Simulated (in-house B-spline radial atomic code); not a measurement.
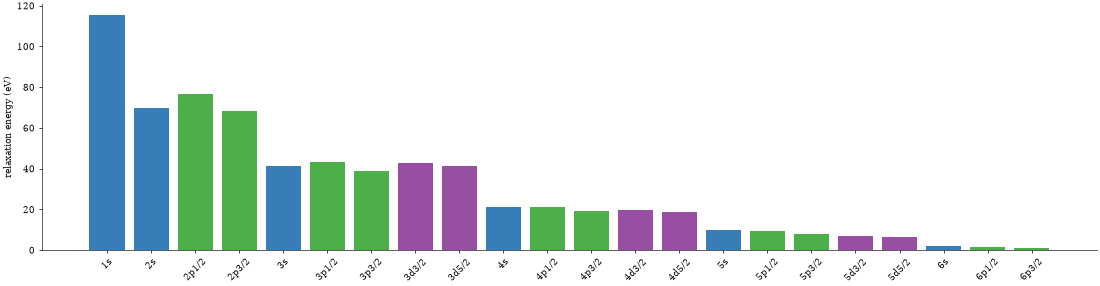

Fm²⁺ (Z = 100, 98 electrons) in the configuration [Rn] 5f12 (open shells shared over both j by 2j + 1). Level of theory: Dirac-Hartree-Fock, average of configuration, Fermi nucleus, basis-set limit. Computed with an in-house B-spline radial code. One electron is taken from each of the shells shown in turn, and the ion is relaxed; bars are coloured by l. The plot shows the relaxation energy, Koopmans' value −ε less the difference of self-consistent energies.

**Read the relaxation energies.**

Among the shells shown the largest bar is that of 1s. 1s: −ε = 143.0 keV, relaxed 142.9 keV, relaxation 115.3 eV; 2s: −ε = 27.82 keV, relaxed 27.75 keV, relaxation 70.0 eV; 2p1/2: −ε = 26.88 keV, relaxed 26.81 keV, relaxation 76.5 eV; 2p3/2: −ε = 21.03 keV, relaxed 20.96 keV, relaxation 68.5 eV; 3s: −ε = 7307 eV, relaxed 7266 eV, relaxation 41.3 eV; 3p1/2: −ε = 6879 eV, relaxed 6836 eV, relaxation 43.2 eV; 3p3/2: −ε = 5489 eV, relaxed 5450 eV, relaxation 38.7 eV; 3d3/2: −ε = 4828 eV, relaxed 4786 eV, relaxation 42.8 eV.

Timing: 23 timed runs behind this took 1.9 to 2.3 s of wall time each (median 1.9 s), on one thread (processor not recorded).
